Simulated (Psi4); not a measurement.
# C4H8O (butyraldehyde): TPSS/6-31G(d) (spherical functions)

What is the energy change on altering one bond length of C4H8O (butyraldehyde) at TPSS/6-31G* (spherical functions)? 

Program for the calculation: Psi4 1.11.

## (1) The structure to begin with

C4H8O: 13 atoms, total charge 0, spin state singlet. SMILES: `CCCC=O`. The shape is that of a PBE0-D4/def2-TZVP optimisation. This is one conformer, not always the lowest.

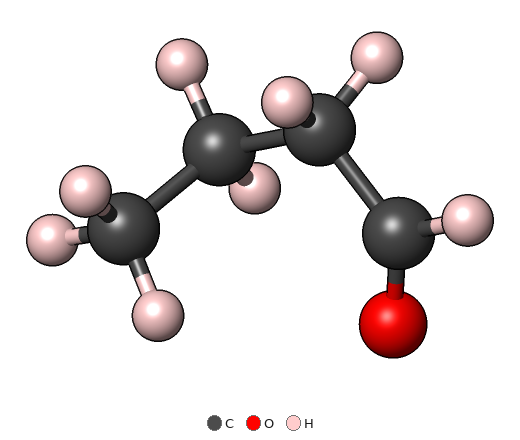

Viewed from a chosen angle; carbon dark grey, oxygen red, hydrogen pink.

## (2) Energy and forces at TPSS/6-31G(d) (spherical functions)

Input file input.in:

```
memory 1.6 GB

molecule {
  0 1
  C     -1.358800     0.247600     0.768800
  C      0.157400     0.343500     0.817500
  C      0.841700    -0.545800    -0.204400
  C      0.730100    -0.083300    -1.626300
  O      0.239700     0.954200    -1.979300
  H     -1.817000     0.888100     1.525300
  H     -1.694400    -0.776900     0.955600
  H     -1.740200     0.557700    -0.205500
  H      0.513100     0.070500     1.815300
  H      0.465500     1.378500     0.645000
  H      0.464500    -1.576800    -0.164500
  H      1.919000    -0.637400    -0.005700
  H      1.164600    -0.781200    -2.376600
  symmetry c1
  no_reorient
  no_com
}

set {
  puream true
  e_convergence 1e-09
  d_convergence 1e-08
  scf_type pk
  dft_radial_points 99
  dft_spherical_points 590
}

energy_value, wavefunction = gradient('tpss/6-31G*', return_wfn=True)
```

Started as:

```console
$ psi4 -n 1 input.in input.out
```

input.out:

```text
[...]
  Running in c1 symmetry.
[...]
  Nuclear repulsion =  176.442068377015090
[...]
  Multiplicity = 1
[...]
  Nalpha       = 20
  Nbeta        = 20
[...]
    Number of basis functions: 86
[...]
   @RKS iter   1:  -232.04897841121226   -2.08174e-01   1.07076e-02 ADIIS/DIIS
[...]
   @RKS iter  13:  -232.48708072671400   -2.16005e-12   2.79803e-09 DIIS
[...]
    Orbital Energies [Eh]
    ---------------------
    Doubly Occupied:
       1A    -18.899640     2A    -10.076638     3A    -10.003394
       4A     -9.992519     5A     -9.978741     6A     -0.977465
       7A     -0.741341     8A     -0.661125     9A     -0.569467
      10A     -0.501734    11A     -0.445534    12A     -0.421643
      13A     -0.390631    14A     -0.372089    15A     -0.359919
      16A     -0.334539    17A     -0.306788    18A     -0.302950
      19A     -0.300058    20A     -0.205770
[...]
  @RKS Final Energy:  -232.48708072671400
   => Energetics <=
    Nuclear Repulsion Energy =            176.4420683770150902
    One-Electron Energy =                -663.2829408536621258
    Two-Electron Energy =                 287.7230573954644797
    DFT Exchange-Correlation Energy =     -33.3692656455313994
    Empirical Dispersion Energy =           0.0000000000000000
    VV10 Nonlocal Energy =                  0.0000000000000000
    Total Energy =                       -232.4870807267139980
[...]
 Multipole Moments:
 ------------------------------------------------------------------------------------
     Multipole            Electronic (a.u.)      Nuclear  (a.u.)        Total (a.u.)
 ------------------------------------------------------------------------------------
 L = 1.  Multiply by 2.5417464519 to convert [e a0] to [Debye]
 Dipole X            :         -6.1115456            6.4536037            0.3420581
 Dipole Y            :        -13.0466461           12.3363211           -0.7103250
 Dipole Z            :         29.0375097          -28.5573522            0.4801575
 Magnitude           :                                                    0.9231016
[...]
  -Total Gradient:
     Atom            X                  Y                   Z
    ------   -----------------  -----------------  -----------------
       1        0.005733675143     0.000164568067     0.000002310763
       2       -0.002747294396    -0.003909186157    -0.003934634514
       3       -0.003944168390     0.006542840409    -0.001447083628
       4       -0.011349752623     0.023642683301    -0.002199737900
       5        0.014995307891    -0.031609278061     0.010724171615
       6        0.001809955780    -0.002535936706    -0.003014857207
       7        0.001411543056     0.003877885540    -0.000691592428
       8        0.001239538111    -0.001162383086     0.003582523098
       9       -0.001174850488     0.000969849479    -0.003775829437
      10       -0.001083758166    -0.003714558284     0.000701700783
      11        0.001156601860     0.003956293868    -0.000853454122
      12       -0.004006317416     0.000549544256    -0.001517051055
[...]
```

Run time: 49 s. Hardware: 1 thread of AMD EPYC 9R45 (Zen 5), shared host; peak memory 1 GiB.

## (3) The distorted shape

Input file calc.py:

```python
import psi4

psi4.set_memory('1600 MB')
psi4.set_num_threads(1)
psi4.core.set_output_file('output.dat', False)

geom = psi4.geometry("""
0 1
C
C 1 1.52001
C 2 1.517696 1 113.02975
C 3 1.499387 2 115.10158 1 72.46232
O 4 1.200628 3 125.15353 2 5.65247
H 1 1.092007 2 111.05976 3 179.18224
H 1 1.094131 6 107.5917 2 121.75519
H 1 1.091278 6 107.76916 7 116.39433
H 2 1.093918 3 108.7428 4 -165.40542
H 2 1.093575 9 106.76603 3 -117.16881
H 3 1.9774 4 107.36014 5 130.77248
H 3 1.099294 4 105.66756 5 -118.02933
H 4 1.113016 5 120.20493 3 -178.8833
symmetry c1
""")

options = {'puream': True, 'e_convergence': 1e-09, 'd_convergence': 1e-08, 'scf_type': 'pk', 'dft_radial_points': 99, 'dft_spherical_points': 590}
psi4.set_options(options)

E, wfn = psi4.gradient('tpss/6-31G*', return_wfn=True)
psi4.oeprop(wfn, 'DIPOLE', 'WIBERG_LOWDIN_INDICES', 'MULLIKEN_CHARGES')
print('gradient / Eh bohr^-1')
print(E.np.round(6))
print(f'energy = {wfn.energy():.10f} Eh')
```

Started as:

```console
$ python calc.py
```

output.dat, shortened:

```text
[...]
  Running in c1 symmetry.
[...]
  Nuclear repulsion =  173.753083670839771
[...]
  Multiplicity = 1
[...]
  Nalpha       = 20
  Nbeta        = 20
[...]
    Number of basis functions: 86
[...]
   @RKS iter   1:  -231.78218522039543   -1.44444e-01   1.15399e-02 ADIIS/DIIS
[...]
   @RKS iter  14:  -232.37424151357462   -3.41061e-13   3.03138e-09 DIIS
[...]
    Orbital Energies [Eh]
    ---------------------
    Doubly Occupied:
       1A    -18.910660     2A    -10.085833     3A    -10.056313
       4A    -10.006502     5A     -9.982855     6A     -0.987744
       7A     -0.744327     8A     -0.661016     9A     -0.576800
      10A     -0.498465    11A     -0.448445    12A     -0.417746
      13A     -0.394408    14A     -0.378337    15A     -0.355665
      16A     -0.330805    17A     -0.315938    18A     -0.308496
      19A     -0.261644    20A     -0.216089
[...]
  @RKS Final Energy:  -232.37424151357462
   => Energetics <=
    Nuclear Repulsion Energy =            173.7530836708397715
    One-Electron Energy =                -657.6069115649996775
    Two-Electron Energy =                 284.6724238455617524
    DFT Exchange-Correlation Energy =     -33.1928374649764706
    Empirical Dispersion Energy =           0.0000000000000000
    VV10 Nonlocal Energy =                  0.0000000000000000
    Total Energy =                       -232.3742415135746171
[...]
  -Total Gradient:
     Atom            X                  Y                   Z
    ------   -----------------  -----------------  -----------------
       1       -0.001062127812    -0.001971070693     0.008250846534
       2        0.016419369771     0.007030836594     0.003282872930
       3        0.018594776239     0.011794030349     0.010369059512
       4        0.034155921614     0.032393794687    -0.005791381179
       5       -0.030690706580    -0.019897790191     0.014823004447
       6       -0.000465457533    -0.004430138676     0.001127746862
       7        0.002787818497     0.002213820660    -0.000555020160
       8       -0.003097087162     0.001829777867     0.001103589824
       9        0.002363511865    -0.002019797039    -0.001438534590
      10       -0.005736125823     0.000849374141    -0.003519655033
      11       -0.047272159378    -0.036515560732    -0.026829610459
      12        0.013374343296     0.007571054012     0.002175265729
[...]
```

The script printed:

```text
gradient / Eh bohr^-1
[[-0.001062 -0.001971  0.008251]
 [ 0.016419  0.007031  0.003283]
 [ 0.018595  0.011794  0.010369]
 [ 0.034156  0.032394 -0.005791]
 [-0.030691 -0.019898  0.014823]
 [-0.000465 -0.00443   0.001128]
 [ 0.002788  0.002214 -0.000555]
 [-0.003097  0.00183   0.001104]
 [ 0.002364 -0.00202  -0.001439]
 [-0.005736  0.000849 -0.00352 ]
 [-0.047272 -0.036516 -0.02683 ]
 [ 0.013374  0.007571  0.002175]
 [ 0.00063   0.001156 -0.002999]]
energy = -232.3742415136 Eh
```

Wall time 51 s (1 thread of AMD EPYC 9R45 (Zen 5), shared host); peak memory 0.99 GiB.

## (4) What came out

At TPSS/6-31G* (spherical functions):

| quantity | value |
| --- | --- |
| first shape: total energy | -232.48708 Eh |
| first shape: dipole moment | 2.35 D |
| first shape: HOMO energy | -5.60 eV |
| first shape: LUMO energy | -1.23 eV |
| first shape: HOMO–LUMO gap | 4.36 eV |
| first shape: largest force on an atom | 1.882 eV/Å |
| distorted shape: total energy | -232.37424 Eh |
| distorted shape: dipole moment | 1.75 D |
| distorted shape: HOMO energy | -5.88 eV |
| distorted shape: LUMO energy | -3.05 eV |
| distorted shape: HOMO–LUMO gap | 2.83 eV |
| distorted shape: largest force on an atom | 3.367 eV/Å |
| energy change with the C3–H11 bond stretched from 1.099 to 1.977 Å | 3.071 eV |

In words: One bond (distorted shape) is far stretched, which a spin-restricted single reference describes badly; a broken-symmetry solution may lie lower. With the C3–H11 bond stretched from 1.099 to 1.977 Å the energy rises by 3.07 eV (71 kcal/mol). The first shape isn't relaxed at this level, so the change isn't measured from a minimum. A restricted reference can't describe the breaking bond well at this length. The largest force (first shape) is 1.88 eV/Å: the shape isn't a stationary point for this species at this level.
